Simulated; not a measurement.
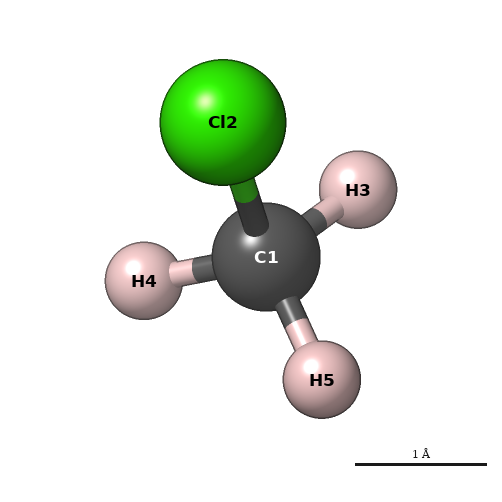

Orthographic view with a scale bar. Computed geometry: PBE0-D4/def2-TZVP optimisation. No frequency run is at hand to confirm it as a minimum.

Write Cartesian coordinates in Å in the frame of the picture: x to the right, y up, z towards the viewer, origin at the mean of the atomic positions.

```xyz
5
CH3Cl
C    0.03  -0.08  -0.12
Cl  -0.30   0.94   1.29
H    0.73   0.43  -0.77
H   -0.91  -0.27  -0.64
H    0.45  -1.02   0.23
```

The PBE0-D4/def2-TZVP relaxation behind this (5 atoms in its input) needed 4.5 s of wall time on 2 threads of Arm Neoverse V1. The host was shared, so the time is rough. The program was a development build.
